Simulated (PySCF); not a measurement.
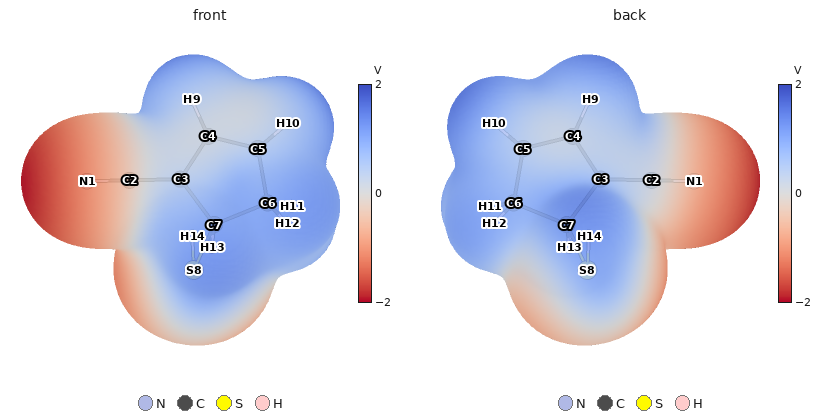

*C6H6NS (doublet). The electrostatic potential painted on the density surface at 0.002 e/bohr³, seen from the front and from behind; the colour scale runs from red (negative) to blue (positive).*

Geometry: GFN2-xTB.

Theory: PySCF 2.14.0, density-fitted response routines, UKS B3LYP, pcH-1 on C H N S, non-relativistic, mean-field spin-orbit, GIAO.

```xyz
14

N     3.4866    0.1059   -0.2342
C     2.3335    0.1566   -0.2146
C     0.9537    0.2193   -0.2093
C     0.1708    1.3886   -0.2391
C    -1.1512    1.0755   -0.2840
C    -1.3516   -0.4016   -0.3128
C     0.0615   -0.9702   -0.1240
S     0.2681   -1.8041    1.5272
H     0.5884    2.3798   -0.2359
H    -1.9681    1.7721   -0.3151
H    -1.7727   -0.7123   -1.2740
H    -2.0426   -0.7430    0.4607
H     0.3183   -1.7674   -0.8223
H     0.1045   -0.6995    2.2552
```

> Where is the surface potential most negative and most positive?

The most negative region (about −1.9 V) lies over N1, the most positive (about +1.5 V) over H10. N1 is a likely acceptor of a hydrogen bond.

The PySCF run behind this (14 atoms in its input) needed 88 s of wall time on one thread of Arm Neoverse V1, with a peak memory of 0.97 GiB. The host was shared with other jobs, which can slow a run.
